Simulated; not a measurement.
## Run report: NiF2, single-point calculation

The run: single-point calculation of NiF2 (P-3m1, 6 atoms in the cell). Method and program: DFT PBE+U, scalar-relativistic, plane waves, PAW, Ueff = 6.2 eV on Ni d, spin-polarised.

The structure was built on a prototype by a generator; it need not be a known phase. It belongs to a series of runs on one base structure; here: coarse mesh, to find the state of the open shells. Figures and captions count atoms from 1; the log counts them from 0 in places.

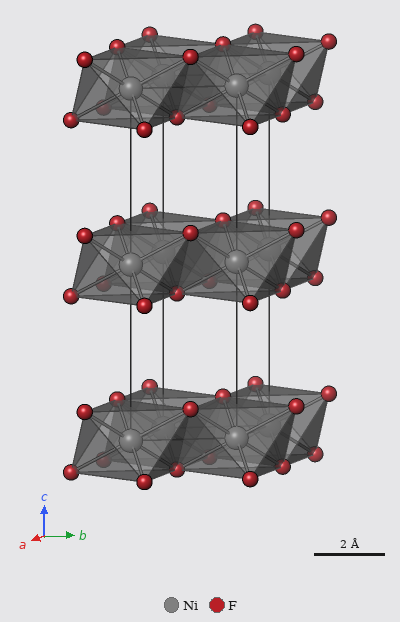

*The structure as given in the input (polyhedral view of the cell of the calculation, seen slightly off an axis; polyhedra are completed across the faces of the cell). An atom can appear more than once, as a periodic image.*

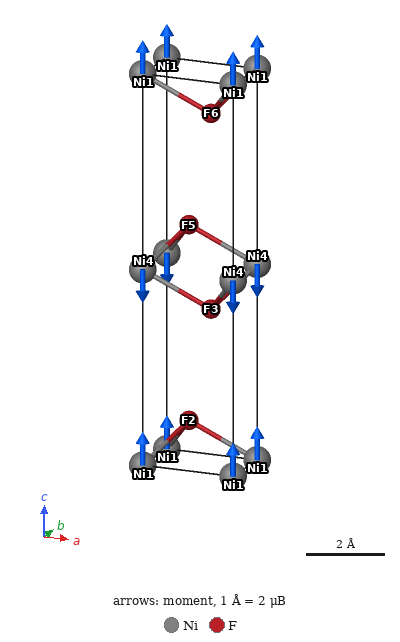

*Magnetic moments of the sites as blue arrows (ball-and-stick view of the cell of the calculation, seen slightly off an axis; atoms are numbered from 1 in the order of the input); small moments hardly show. The run is collinear, so the axis drawn is arbitrary.*

Site moments: Ni4 (−1.76 μB); Ni1 (1.76 μB); F2, F6 (0.08 μB); F3, F5 (−0.08 μB). They are counted near the atoms and needn't add up to the moment of the cell.

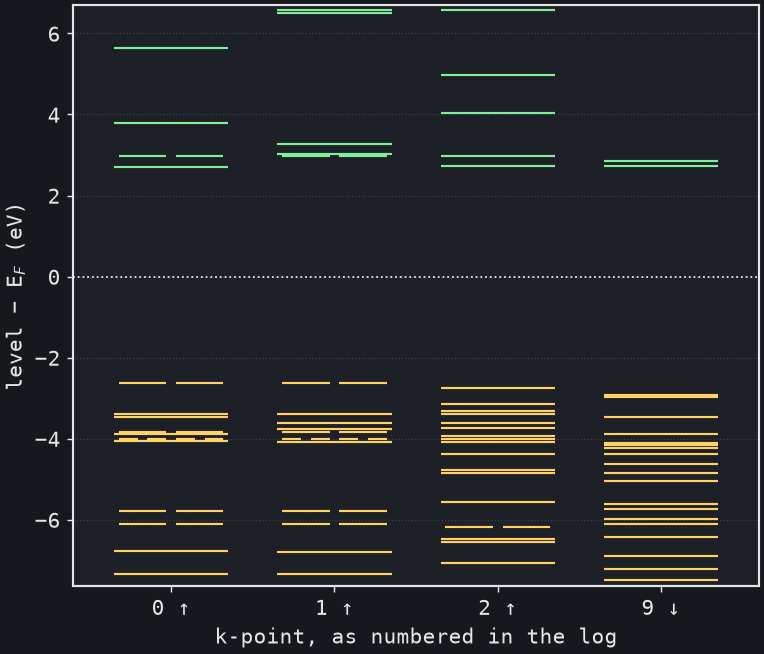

*Kohn–Sham levels near the Fermi level (dotted) at the few k-points that the log prints; levels within 0.02 eV of each other stand side by side.*

Among these points the highest filled and lowest empty levels are 5.34 eV apart; the gap on the full mesh, 5.28 eV, has an edge at a point that isn't printed.

The input that produced these results follows, with the program's output.

## The input
```yaml
crystal:
  lattice:
    - [3.1272857765, 0.0, 0.0]
    - [-1.5636428883, 2.7083089273, 0.0]
    - [0.0, 0.0, 10.239040214]
  atoms:
    - { symbol: Ni, position: [0.0, 0.0, 0.0], spin: 2.0 }
    - { symbol: F, position: [0.3333333333, 0.6666666667, 0.0961059844] }
    - { symbol: F, position: [0.6666666667, 0.3333333333, 0.4038940157] }
    - { symbol: Ni, position: [0.0, 0.0, 0.5], spin: -2.0 }
    - { symbol: F, position: [0.3333333333, 0.6666666667, 0.5961059844] }
    - { symbol: F, position: [0.6666666667, 0.3333333333, 0.9038940156] }
basis:
  ecutwfc: 420
  ecutrho_ratio: 4
kpoints:
  mp_grid: { grid: [5, 5, 2] }
hamiltonian:
  xc: pbe
  hubbard: { sites: [{ species: Ni, l: d, u_eff: 6.2 }] }
scf:
  occupations: { method: gaussian, width: 0.05 }
output:
  forces: true
  stress: true
  eigenvalues: true
  populations: true
  hubbard: { sites: [{ species: Ni, l: d }] }
  write_density: true
  write_potential: true
  elf: true
  volumetric_format: npy
magnetization:
  spin_polarized: true
```

Run as:
```bash
dft run input.yaml --threads 2 --pin off --max-ram 2662MiB --backend cpu --events-out ev --progress --plain --runs-dir out
```

## What the program printed
```
Ni: projections on atomic orbitals take those of the free atom [Ne] 3s2 3p6 3d8 4s2, of charge +0.00 (hamiltonian.pseudopotentials.projection_atoms); the dataset's partial waves leave at most 1.6e-6 of an orbital's norm unspanned inside its sphere
F: projections on atomic orbitals take those of the free atom [He] 2s2 2p5, of charge +0.00 (hamiltonian.pseudopotentials.projection_atoms); the dataset's partial waves leave at most 1.6e-8 of an orbital's norm unspanned inside its sphere
Engine: dft, aarch64-unknown-linux-gnu
Pseudopotentials: kind: paw
Pseudopotential: Ni, paw, valence charge 18, recommended cutoff 420 eV (normal), Ni.paw
Pseudopotential: F, paw, valence charge 7, recommended cutoff 420 eV (normal), F.paw
Functional definition: PBE
  parameter kappa = 0.804
  parameter beta = 0.06672455060314922
  exchange = pbe_x(kappa = kappa, mu = beta*pi^2/3)
  correlation = pbe_c(beta = beta)
Crystal: 6 atoms, lattice volume = 86.721 Å³
Basis set: ecut = 420 eV, 1679 PW (Γ), exchange–correlation on 48×48×144 points (8 copies of the dense FFT grid, shifted against one another)
Bands: 41, of which v1, the nominal top of the filled ones, is band 32 counted from 1 (31 counted from 0)
Symmetry: 12 space group operations
Space group: P-3m1 (ITA 164), of the structure as read, at distance tolerance 4.4e-5 Å
Magnetic group: BNS 164.90 (UNI 1320), of the structure as read, at distance tolerance 4.4e-5 Å
k-points: 10 of 50
Non-local potential: Ni, projectors of the file, l = 0: 3, l = 1: 2, l = 2: 3, l = 3: 1
Non-local potential: F, projectors of the file, l = 0: 2, l = 1: 2, l = 2: 1
PAW form: soft (Blöchl's): semilocal exchange-correlation on the pseudo side does not see the compensation charge
PAW one-centre angular grid: Ni, 590 points (default); XC on 64 Gauss nodes
PAW one-centre angular grid: F, 110 points (default); XC on 64 Gauss nodes
Initial density: superposition of atomic densities (chi_scale 0.1, normalization cell, long waves kept (reshape's long-wave potential 0.44 eV rms))
Starting moments: Σ|m| = 4 μB on 2 of 6 sites
Starting magnetic order: antiferromagnet; a translation exchanges its spin sublattices: spin-degenerate at every k-point
Initial wavefunctions: pseudopotential atomic-orbital guess
Functional: x = pbe(κ = 0.804, μ = 0.2195149727645171), c = pbe(β = 0.06672455060314922)
WARN: the translation (0, 0, 0.5) carries every atom to within crystal.symmetry.tolerance of an atom of its element with the starting moment reversed, but both spin channels are solved: site 4 translated lies 5.00e-11 (fractional; 5.12e-10 Å) from site 1 (counted from 0 in this solve's list of atoms, which can differ from the deck's where the deck declares a space group, asks for a supercell or sets defects), and one channel is solved only where every such distance is under 5.68e-14 (fractional). A two-channel solve makes about twice the Hamiltonian applications of a one-channel solve. Where the deck types every atom, coordinates typed digit for digit as the partner's plus the translation, between 0 and 1 (0.2553 and 0.7553), lie under that distance; relaxed ones, or ones converted from Cartesian, may not. crystal.symmetry.spin_inversion_symmetry: false solves both channels without this notice (see the input reference for what else it changes)
SCF iter   1: F=—  HF=-14941.858363 eV  |F-HF|=—  |Δ(HF+E_count)|=         —  Δρ=3.01e-1 (↑3.01e-1 ↓3.01e-1)  dr2=2.03e2  dr2_m=1.53e1  M=-0.000 μB ∫|m|=1.506 μB  β_m=0.30  ethr=3.10e-3  ⟨swp⟩=6.2  Hψ=3256  notcnv=0  defer=10
preconditioner: auto → none  [metal: Δε(μ)=0.007 eV  Ē_g=16.758 eV  σ=0.050 eV  W_gap=0.08  n_scr=26 (ndim 8)  ℏωp=27.6 eV  f_vac=0.280  D(μ)=24.32/eV (n_scr^D=526)  sad-step TF]
SCF iter   2: F=—  HF=-14906.613475 eV  |F-HF|=—  |Δ(HF+E_count)|=    3.52e1  Δρ=5.79e-2 (↑5.79e-2 ↓5.79e-2)  dr2=7.50e0  dr2_m=1.06e0  M=0.000 μB ∫|m|=4.003 μB  β_m=1.00  ethr=3.10e-3  ⟨swp⟩=4.0  Hψ=2403  notcnv=0  defer=38
preconditioner: auto → Resta (q_TF=auto, 2.594 Å⁻¹)  ε∞=4.3  [insulator: Δε(μ)=0.754 eV  Ē_g=15.208 eV  σ=0.050 eV  W_gap=1.00  n_scr=26 (ndim 8)  ℏωp=27.6 eV  f_vac=0.267  D(μ)=0.00/eV (n_scr^D=0)  ε∞_Penn≈4.3]
spin=Collinear: Resta preconditioning applied to the charge; magnetization (m = ρ↑ − ρ↓) channel mixes plain (no charge-response kernel on spin).
SCF iter   3: F=—  HF=-14906.021509 eV  |F-HF|=—  |Δ(HF+E_count)|=   5.92e-1  Δρ=4.29e-2 (↑4.29e-2 ↓4.29e-2)  dr2=2.18e0  dr2_m=4.66e-1  M=0.000 μB ∫|m|=4.081 μB  β_m=1.00  ethr=3.10e-3  ⟨swp⟩=2.4  Hψ=1504  notcnv=0  defer=54
SCF iter   4: F=—  HF=-14907.122839 eV  |F-HF|=—  |Δ(HF+E_count)|=    1.10e0  Δρ=1.47e-2 (↑1.47e-2 ↓1.47e-2)  dr2=2.58e-1  dr2_m=1.02e-1  M=0.000 μB ∫|m|=4.078 μB  β_m=1.00  ethr=3.10e-3  ⟨swp⟩=3.1  Hψ=1678  notcnv=0  defer=54
SCF iter   5: F=—  HF=-14908.366363 eV  |F-HF|=—  |Δ(HF+E_count)|=    1.24e0  Δρ=1.63e-2 (↑1.63e-2 ↓1.63e-2)  dr2=3.87e-1  dr2_m=9.38e-2  M=0.000 μB ∫|m|=4.076 μB  β_m=0.30  ethr=4.04e-4  ⟨swp⟩=3.1  Hψ=1565  notcnv=0  defer=48
Mixer restart at iter 5: flushing history
spin-set hold released at iteration 5 (site moments contracting): the magnetisation degrees of freedom join the quasi-Newton model from the next iteration; the mixer history was flushed
SCF iter   6: F=—  HF=-14909.228866 eV  |F-HF|=—  |Δ(HF+E_count)|=   8.63e-1  Δρ=1.44e-2 (↑1.44e-2 ↓1.44e-2)  dr2=2.84e-1  dr2_m=8.33e-2  M=0.000 μB ∫|m|=4.072 μB  β_m=0.65  ethr=4.04e-4  ⟨swp⟩=2.0  Hψ=940  notcnv=0  defer=48
SCF iter   7: F=—  HF=-14910.180148 eV  |F-HF|=—  |Δ(HF+E_count)|=   9.51e-1  Δρ=5.58e-3 (↑5.58e-3 ↓5.58e-3)  dr2=4.10e-2  dr2_m=1.25e-3  M=0.000 μB ∫|m|=4.045 μB  β_m=0.68  ethr=4.04e-4  ⟨swp⟩=3.0  Hψ=1790  notcnv=0  defer=50
SCF iter   8: F=—  HF=-14910.192738 eV  |F-HF|=—  |Δ(HF+E_count)|=   1.26e-2  Δρ=2.44e-3 (↑2.44e-3 ↓2.44e-3)  dr2=1.18e-2  dr2_m=1.42e-3  M=0.000 μB ∫|m|=4.045 μB  β_m=0.62  ethr=6.40e-5  ⟨swp⟩=2.8  Hψ=1582  notcnv=0  defer=50
SCF iter   9: F=—  HF=-14910.190882 eV  |F-HF|=—  |Δ(HF+E_count)|=   1.86e-3  Δρ=1.09e-3 (↑1.09e-3 ↓1.09e-3)  dr2=1.69e-3  dr2_m=4.58e-4  M=0.000 μB ∫|m|=4.043 μB  β_m=0.81  ethr=1.85e-5  ⟨swp⟩=2.0  Hψ=1402  notcnv=0  defer=50
SCF iter  10: F=—  HF=-14910.191761 eV  |F-HF|=—  |Δ(HF+E_count)|=   8.79e-4  Δρ=3.67e-4 (↑3.67e-4 ↓3.67e-4)  dr2=7.29e-5  dr2_m=4.62e-5  M=0.000 μB ∫|m|=4.040 μB  β_m=0.90  ethr=2.64e-6  ⟨swp⟩=2.0  Hψ=1296  notcnv=0  defer=50
SCF iter  11: F=—  HF=-14910.192044 eV  |F-HF|=—  |Δ(HF+E_count)|=   2.83e-4  Δρ=2.27e-4 (↑2.27e-4 ↓2.26e-4)  dr2=6.59e-5  dr2_m=7.29e-6  M=0.000 μB ∫|m|=4.040 μB  β_m=0.88  ethr=1.14e-7  ⟨swp⟩=2.0  Hψ=1410  notcnv=0  defer=50
SCF iter  12: F=—  HF=-14910.192073 eV  |F-HF|=—  |Δ(HF+E_count)|=   2.83e-5  Δρ=9.84e-5 (↑9.84e-5 ↓9.63e-5)  dr2=1.39e-5  dr2_m=8.39e-7  M=0.000 μB ∫|m|=4.040 μB  β_m=0.80  ethr=1.03e-7  ⟨swp⟩=2.0  Hψ=1410  notcnv=0  defer=50
SCF iter  13: F=—  HF=-14910.192073 eV  |F-HF|=—  |Δ(HF+E_count)|=   2.86e-7  Δρ=1.81e-5 (↑1.66e-5 ↓1.81e-5)  dr2=7.27e-7  dr2_m=7.55e-8  M=0.000 μB ∫|m|=4.040 μB  β_m=0.90  ethr=2.18e-8  ⟨swp⟩=2.0  Hψ=1383  notcnv=0  defer=50
SCF iter  14: F=—  HF=-14910.192074 eV  |F-HF|=—  |Δ(HF+E_count)|=   8.94e-7  Δρ=1.31e-5 (↑9.99e-6 ↓1.31e-5)  dr2=2.90e-7  dr2_m=3.83e-9  M=0.000 μB ∫|m|=4.040 μB  β_m=0.75  ethr=1.14e-9  ⟨swp⟩=2.0  Hψ=1394  notcnv=0  defer=50
SCF iter  15: F=-14910.192074 eV  HF=-14910.192074 eV  |F-HF|=1.63e-8  |Δ(HF+E_count)|=   6.05e-8  Δρ=5.10e-6 (↑5.10e-6 ↓3.11e-6)  dr2=3.95e-8  dr2_m=1.78e-9  M=0.000 μB ∫|m|=4.040 μB  ethr=1.56e-10  ⟨swp⟩=12.6  Hψ=6262  notcnv=0
SCF 1 converged in 15 iterations: F = -14910.192074 eV  dr2 = 3.95e-8
  greatest PAW one-centre occupation: 1.002 electrons in one spin orbital (limit 2), on the Ni atom at site 3 (counted from 0), in its partial waves of l = 1
Symmetry: 4 space group operations
k-points: 18 of 50
Initial density: read from a saved state, or passed on in memory by an earlier SCF of this step, an earlier step, the calling program or the single point that the run made first
Starting moments: Σ|m| = 4 μB on 2 of 6 sites; this step starts from the density that it was given
Initial wavefunctions: those read from a saved state, or passed on in memory by an earlier step or the calling program
the translation (0, 0, 0.5) carries every atom to within crystal.symmetry.tolerance of an atom of its element with the starting moment reversed, but both spin channels are solved: the run starts from a saved state that isn't shown to keep it, or this solve from the single point that its walk made first
iter 1 solved again at ethr=6.17e-11 eV; its pass at ethr=1.56e-6 eV (dr2=3.95e-8 eV) is discarded
SCF iter   1: F=—  HF=-14910.192074 eV  |F-HF|=—  |Δ(HF+E_count)|=         —  Δρ=5.10e-6 (↑5.10e-6 ↓3.11e-6)  dr2=3.95e-8  dr2_m=1.78e-9  M=0.000 μB ∫|m|=4.040 μB  ethr=6.17e-11  ⟨swp⟩=1.0  Hψ=6425  notcnv=0
preconditioner: auto → Resta (q_TF=auto, 2.594 Å⁻¹)  ε∞=4.0  [insulator: Δε(μ)=5.280 eV  Ē_g=15.855 eV  σ=0.050 eV  W_gap=1.00  n_scr=26 (ndim 8)  ℏωp=27.6 eV  f_vac=0.322  D(μ)=0.00/eV (n_scr^D=0)  ε∞_Penn≈4.0]
spin=Collinear: Resta preconditioning applied to the charge; magnetization (m = ρ↑ − ρ↓) channel mixes plain (no charge-response kernel on spin).
an SCF along what the orbitals of the run's state read of its open shells (or to have them read: on a GPU, or by another smearing), with 8 of the crystal's symmetry operations given up (18 k-points in place of 10), reached no lower state that the run goes on to. This is no proof of a minimum
SCF converged after 15 iterations
Magnetization: 0.0000 μB (32.0000 up, 32.0000 down)
Absolute magnetization: 4.0360 μB (∫|ρ↑−ρ↓|, with the PAW one-centre terms)
Spin contamination: 2.0023 ħ² per cell (⟨S²⟩ above its minimum at these occupations)
Per-site moments (μB) at R_I (Å): [(1.761480869899316, 0.8482160710062944), (0.08048366521861285, 0.8482160710062944), (-0.08047961340488007, 0.8482160709052341), (-1.7614878430993746, 0.8482160709052339), (-0.08047961340487993, 0.8482160709052339), (0.08048366521861311, 0.8482160710062944)]
Free energy (F): -14910.192074 eV
Harris-Foulkes:  -14910.192074 eV  (|F-HF|=1.63e-8)
Internal energy: -14910.192074 eV  (E = F + TS)
E sigma→0 (E₀):  -14910.192074 eV
Fermi energy:    4.206372 eV
--- Per-component energies (eV) ---
  E_band       = -1313.063913
  E_kinetic    = 1367.266306
  E_local      = -14316.182539  (includes V_loc(G=0)·N_el)
  E_nonlocal   = 1579.152891
  E_hartree    = 6019.322208
  E_xc         = -479.867986
  E_vxc        = -615.684899  (∫ρ·V_xc dr)
  E_hubbard    = 1.113754  (on-site DFT+U / exact-exchange correction)
  E_vhub       = -48.490414  (the Hubbard potential's part of the band-sum identity)
  E_paw        = -4065.257621  (= ΣΔE_a)
  E_vpaw       = -1317.792266  (= ΣTr[D̂ρ^β])
  E_aug_tail   = 0.009993  (compensation charges beyond the density's cutoff)
  E_ewald      = -5015.749080
  E_smearing   = -0.000000  (= −TS)
  E_closure    = -0.000000  (closes the sum)
  Σ components = -14910.192074   (vs F -14910.192074, Δ=0.00e0)
--- Forces (eV/Å), atoms counted from 1 ---
  atom   1  Ni     0.00000000     0.00000000     0.00000000
  atom   2  F      0.00000000     0.00000000    -0.00475312
  atom   3  F     -0.00000000    -0.00000000     0.00478346
  atom   4  Ni     0.00000000     0.00000000     0.00000000
  atom   5  F      0.00000000     0.00000000    -0.00478346
  atom   6  F      0.00000000    -0.00000000     0.00475312
  max |Σ_I F_I| component: 2.31e-18 eV/Å
--- Stress (GPa, compression-positive) ---
       -0.083166       0.000000      -0.000000
        0.000000      -0.083166       0.000000
       -0.000000       0.000000       0.005667
  P = ⅓ Tr σ = -0.0536 GPa (-0.536 kbar)
--- Band table (eV; the first three rows and the last of 20) ---
  k-point 0 ↑: bands = ["-101.2146", "-98.8991", "-61.6557", "-61.6557", "-61.4147", "-59.3392", "-59.3392", "-59.2626", "-19.4638", "-19.3099", "-18.7075", "-18.5527", "-4.1507", "-4.1507", "-3.1429", "-2.5746", "-1.9061", "-1.9061", "-1.5691", "-1.5691", "0.1460", "0.1969", "0.1969", "0.2071", "0.2071", "0.3103", "0.3806", "0.3806", "0.7324", "0.8100", "1.5666", "1.5666", "6.9043", "7.1906", "7.1906", "8.0074", "9.8420", "11.6816", "14.0227", "15.9788", "19.6404"]
  k-point 1 ↑: bands = ["-101.2146", "-98.8991", "-61.6557", "-61.6557", "-61.4147", "-59.3392", "-59.3392", "-59.2626", "-19.4633", "-19.3108", "-18.7064", "-18.5536", "-4.1507", "-4.1507", "-3.1353", "-2.5887", "-1.9061", "-1.9061", "-1.5692", "-1.5692", "0.1295", "0.1962", "0.1962", "0.2080", "0.2080", "0.3804", "0.3804", "0.4498", "0.5952", "0.8234", "1.5666", "1.5666", "7.1906", "7.1906", "7.2423", "7.4792", "10.7154", "10.7843", "15.0212", "15.0331", "19.6404"]
  k-point 2 ↑: bands = ["-101.2143", "-98.8988", "-61.6594", "-61.6566", "-61.4142", "-59.3435", "-59.3403", "-59.2620", "-19.3157", "-19.1598", "-18.7605", "-18.5476", "-3.9982", "-3.9240", "-2.8706", "-2.3563", "-2.2817", "-1.9802", "-1.9785", "-1.3656", "-0.6310", "-0.5639", "-0.1712", "0.1230", "0.1848", "0.2700", "0.4582", "0.5950", "0.8208", "0.8830", "1.0667", "1.4608", "6.9272", "7.1850", "8.2488", "9.1814", "10.7874", "12.8839", "14.3117", "16.7978", "17.0701"]
  k-point 9 ↓: bands = ["-101.2134", "-98.8986", "-61.6649", "-61.6604", "-61.4128", "-59.3505", "-59.3453", "-59.2612", "-18.9381", "-18.9215", "-18.7396", "-18.6285", "-3.6605", "-3.2728", "-3.0017", "-2.6925", "-2.2322", "-1.9101", "-1.7862", "-1.5265", "-1.4038", "-0.8484", "-0.6364", "-0.4266", "-0.1857", "-0.0326", "0.0371", "0.1007", "0.3113", "0.7485", "1.2456", "1.2747", "6.9274", "7.0678", "12.1729", "12.6040", "13.6069", "13.7616", "14.7054", "14.7656", "16.0952"]
Occupation matrices written to [file]
--- Löwdin populations: 6 sites ---
  site symbol       q [e]    m [muB]
     0     Ni     16.6140     1.7959
     1      F      7.6375     0.0999
     2      F      7.6375    -0.0999
     3     Ni     16.6140    -1.7960
     4      F      7.6375    -0.0999
     5      F      7.6375     0.0999
  spilling = 0.003469 (of n_electrons = 64.000000)
--- Occupation matrices: 2 shells (run DFT+U table (all-electron-ortho-atomic); ε = 2.28e-3) ---
  Ni0 d_3D: site group D3d (-3m)
  Ni0 d_3D up     Tr n = 4.9952  λ = 0.999 0.999 0.999 1.000 1.000  [5× z2 0.20 Eg(0.80)]
  Ni0 d_3D dn     Tr n = 3.1851  λ = 0.094 0.094 0.998 0.999 0.999  [2× xz 0.31 Eg(1.00) | 3× z2 0.33 Eg(0.67)]
  Ni3 d_3D: site group D3d (-3m)
  Ni3 d_3D up     Tr n = 3.1851  λ = 0.094 0.094 0.998 0.999 0.999  [2× xz 0.31 Eg(1.00) | 3× z2 0.33 Eg(0.67)]
  Ni3 d_3D dn     Tr n = 4.9952  λ = 0.999 0.999 0.999 1.000 1.000  [5× z2 0.20 Eg(0.80)]
  Tr n, λ and their labels are of the run-group-symmetrised matrices; stabiliser: 24 of 48 elements of G0×{1,Θ} (closed), max defect 8.6e-6 at τ = 4.8e-4
```

## Key numbers

| quantity | value |
| --- | --- |
| outcome | converged |
| space group (tolerance 0.01 Å) | P-3m1 (164) |
| electrons treated | 64 |
| free energy | −14910.1921 eV |
| Fermi energy | 4.206 eV |
| gap on the k-point mesh | 5.28 eV |
| net moment of the cell | 0.00 μB |
| integrated absolute moment | 4.04 μB |
| pressure | −0.05 GPa |
| largest force (length of the vector) | 0.005 eV/Å |
| hardware | 2 threads of Arm Neoverse V2, 24 GiB of memory available, shared host |
| wall time | 7.6 s (CPU time 15 s) |
| peak memory | 0.55 GiB |
